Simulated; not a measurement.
```xyz
16

Fe    0.2580    0.0004    0.0035
F    -0.1591    0.0099    1.9881
F     0.3000   -0.0111   -1.9729
F     2.2420    0.0118    0.2040
N    -1.7953   -0.0081    0.0283
H    -2.2549   -0.8376   -0.3366
H    -2.2606    0.8156   -0.3425
H    -1.7620   -0.0040    1.0586
N     0.5489    2.0106   -0.0564
H     0.4086    2.3613   -1.0011
H     1.5495    1.8458    0.1065
H     0.1671    2.6362    0.6478
N     0.5684   -2.0065   -0.0578
H     0.4409   -2.3319   -1.0136
H     0.1824   -2.6525    0.6252
H     1.5659   -1.8400    0.1189
```

Geometry: B3LYP-D4/def2-SVPD; the highest occupied orbital lies above zero, a sign that basis and functional describe the outermost electron poorly.

Computed with RKS PBE0-D4/def2-TZVPD.

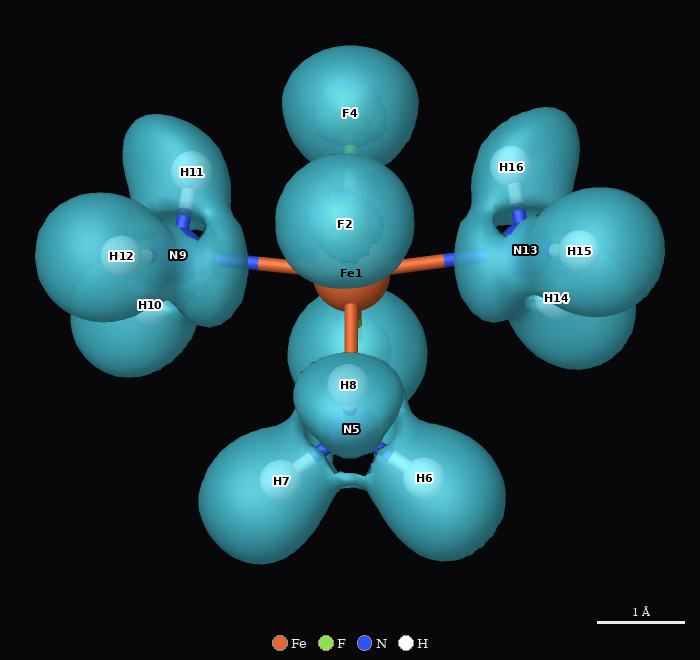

F3FeH9N3 (charge −1). Isosurface of the electron localisation function at 0.75 (cyan), seen at a tilt. Core shells and regions of very low density are left out.

Q: Where are the electrons localised?

A: At this value the surface marks out three regions wrapped around F (the valence shell of each) and three joined regions spread over several atoms (H, N), in which their bonds and any lone pairs are merged.

Values along some short contacts:
Fe–F (1.98 Å): the ELF peaks at about 0.85 in the valence shell of F, 0.6 Å from its nucleus, and is about 0.10 at the midpoint. Fe–N (2.03 Å): the ELF peaks at about 0.95 in the valence shell of N, 0.7 Å from its nucleus, and is about 0.20 at the midpoint.

Timing: the PBE0-D4/def2-TZVPD single point behind this (16 atoms in its input) took 35 s (wall time) on 4 threads of Arm Neoverse N1. Command: `dft run in.yaml --threads 4 --pin off --events-out ev --progress --plain --max-ram 8704MiB`. The host was shared with other jobs. The program was a development build.
